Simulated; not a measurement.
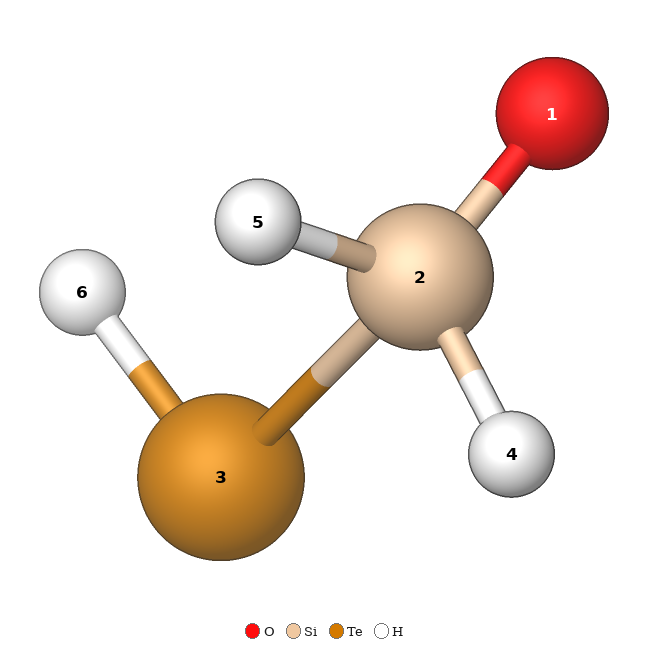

The species has charge −1 and is a spin singlet. The computed structure is the end point of a PBE0-D4/def2-TZVPD optimisation. No frequency run is at hand to confirm it as a minimum.

Which atoms are bonded, and how long are the bonds?

```csv
bond,length (Å),order
O1–Si2,1.549,single
Si2–Te3,2.629,single
Si2–H4,1.514,single
Si2–H5,1.509,single
Te3–H6,1.660,single
```

Time and hardware: the PBE0-D4/def2-TZVPD relaxation behind this (6 atoms in its input) needed 50 s (wall time) on 2 threads of Arm Neoverse V1. The host was shared with other jobs. The program was a development build.
